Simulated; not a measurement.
CH3SbSi: several calculations on one system

### Relaxation

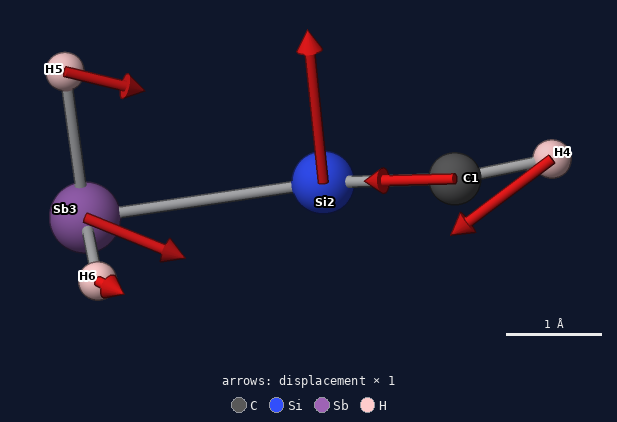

This is a relaxation of CH$_{3}$SbSi. The starting structure is drawn; red arrows show the displacements, at their true length. The two geometries are superimposed by the best rigid fit.

The picture is a ball-and-stick view, seen at a tilt.

All numbers below come from RKS PBE0-D4/def2-TZVP. (force threshold 0.005 eV/Å; at most 200 steps)

**What happened in the run?**

The atom that moves furthest after the best rigid fit is Si2 (1.74 Å). By element the largest moves are Si 1.74 Å, H 1.36 Å, Sb 1.17 Å, C 1.10 Å. Among the contacts that change: C1–Sb3 4.138 → 2.116 Å, Si2–H5 2.985 → 1.895 Å, Si2–Sb3 2.558 → 2.834 Å, Sb3–H5 1.717 → 1.826 Å. New bonds form: C1–Sb3 (4.14 → 2.12 Å). Among the angles between lasting bonds that change: C1–Si2–Sb3 151.3° → 48.1°, Si2–Sb3–H5 86.2° → 41.3°, Si2–Sb3–H6 81.7° → 96.8°. Among other motions, torsion angles change about Si2–Sb3 by about 105°. After 29 accepted moves (30 points after the start) the energy has fallen by 42.1 kcal/mol. Largest force component: 2.7 eV/Å at the start, 0.003 eV/Å at the end. The line search rejected the trial step at point 6 of the run, counted from 0. The run took 90 s on 2 threads of Intel Xeon Platinum 8259CL @ 2.50GHz (shared host).

### A change

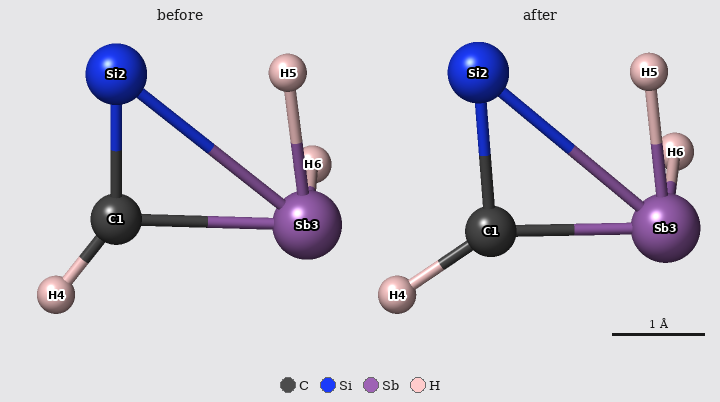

Left: CH3SbSi. Right: the same structure after one change, at the same scale. Style: ball-and-stick. Shown from a free direction.

The calculation used RKS wB97M-V/def2-TZVPP.

Question: Which change leads from the left to the right?

Answer: All atoms are moved at random (σ = 0.12 Å) from the PBE0-D4/def2-TZVP minimum.

Question: And its effect?

Answer: It costs 99.9 kJ/mol. The largest force is 6.9 eV/Å, on C1. The forces point partly back along the displacements (cosine −0.66). At other levels of theory the same distortion costs 90.1 kJ/mol (RKS PBE-D4/def2-TZVPP), 97.3 kJ/mol (RKS r2SCAN-D4/def2-TZVPP), 97.2 kJ/mol (RKS PBE0-D4/def2-TZVPP), 96.5 kJ/mol (RHF-CCSD(T), frozen core/def2-TZVPP). Some distances before and after: C1–Sb3 2.116 → 1.936 Å, C1–H4 1.079 → 1.256 Å, Sb3–H6 1.731 → 1.846 Å, C1–Si2 1.716 → 1.830 Å. Among the angles between lasting bonds that change: Si2–C1–H4 141.5° → 121.0°, Sb3–C1–H4 123.6° → 142.6°.

### Distortion

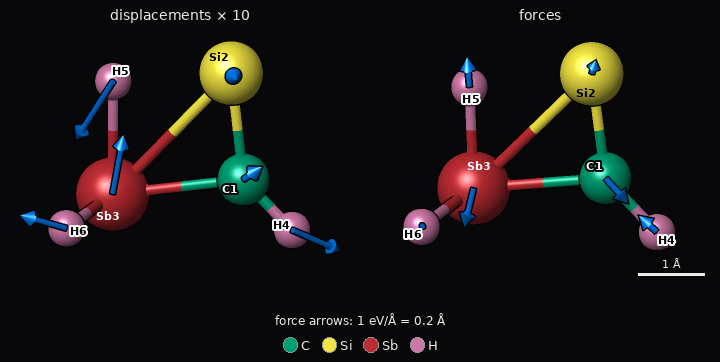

Left: CH3SbSi, with blue arrows for the displacements applied to it. Right: the displaced structure with the computed forces. The picture is a ball-and-stick view, seen face on.

Computed with an electronic-structure code, RKS PBE-D4/def2-TZVPP.

Q: Where do the forces point?

A: All atoms are moved at random (σ = 0.06 Å) from the PBE0-D4/def2-TZVP minimum. It costs 8.89 kcal/mol. The largest force is 3.4 eV/Å, on Sb3. The forces point partly back along the displacements (cosine −0.64). At other levels of theory the same distortion costs 8.74 kcal/mol (RKS r2SCAN-D4/def2-TZVPP), 8.40 kcal/mol (RKS PBE0-D4/def2-TZVPP), 7.47 kcal/mol (RKS wB97M-V/def2-TZVPP), 7.96 kcal/mol (RHF-CCSD(T), frozen core/def2-TZVPP). Some distances before and after: Sb3–H5 1.826 → 1.616 Å, C1–H4 1.079 → 1.159 Å, Si2–Sb3 2.834 → 2.762 Å, Sb3–H6 1.731 → 1.796 Å. Bond angles that change, for instance: C1–Sb3–H5 78.4° → 83.4°, Si2–Sb3–H5 41.3° → 45.7°.
